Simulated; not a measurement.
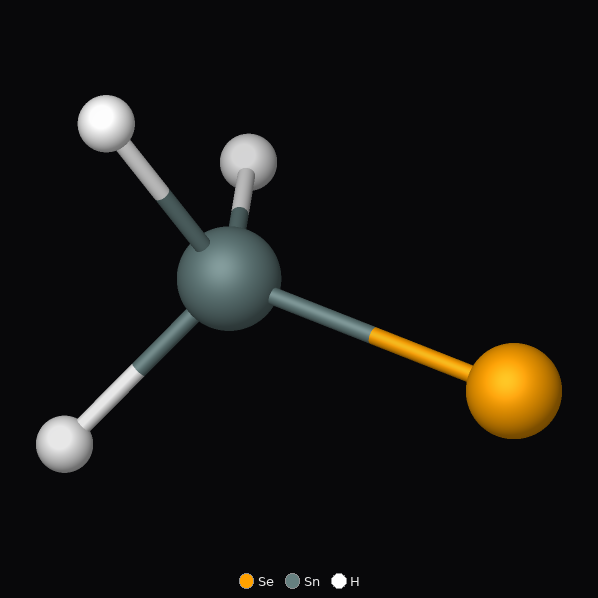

Charge −1, singlet. Computed geometry: PBE0-D4/def2-TZVPD optimisation. No frequency run is at hand to confirm it as a minimum. Level of theory: RHF-CCSD(T), frozen core/def2-TZVPPD, core potentials on Sn.

Question: What is the T1 diagnostic?

Answer: 0.012.

Run time: the CCSD(T)/def2-TZVPPD run behind this (5 atoms in its input) needed 22 s of wall time on 2 threads of Arm Neoverse V2. The host was shared with other jobs. The program was a development build.
